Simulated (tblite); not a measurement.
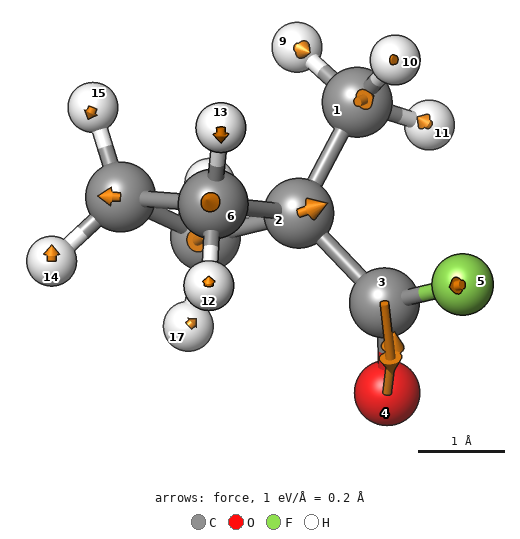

Starting geometry of C$_{6}$H$_{9}$FO with the computed forces as orange arrows. The picture is a ball-and-stick view, seen at a tilt.

These are results of GFN2-xTB geometry optimisation, gas phase in tblite, not measurements. 

**What follows when this structure is relaxed?**

It isn't relaxed: the largest force vector, on a C atom, is 5.08 eV/Å. The final displacements have little in common with the starting forces (cosine between the two patterns 0.14). Over 90 geometry steps the energy falls by 70.1 kJ/mol. An H atom moves most after the best rigid fit: 0.63 Å. By element the largest moves are H 0.63 Å, F 0.24 Å, C 0.23 Å, O 0.14 Å. Near-neighbour distances that change, for instance: C–O 1.254 → 1.180 Å, C–C 1.483 → 1.541 Å, C–H 1.133 → 1.089 Å, C–C 1.510 → 1.551 Å. Bond angles that change, for instance: C–C–O 121.9° → 130.5°, H–C–H 116.1° → 108.8°, C–C–F 117.6° → 110.8°. Among other motions, torsion angles change about C–C by about 20°, C–C by about 20°.
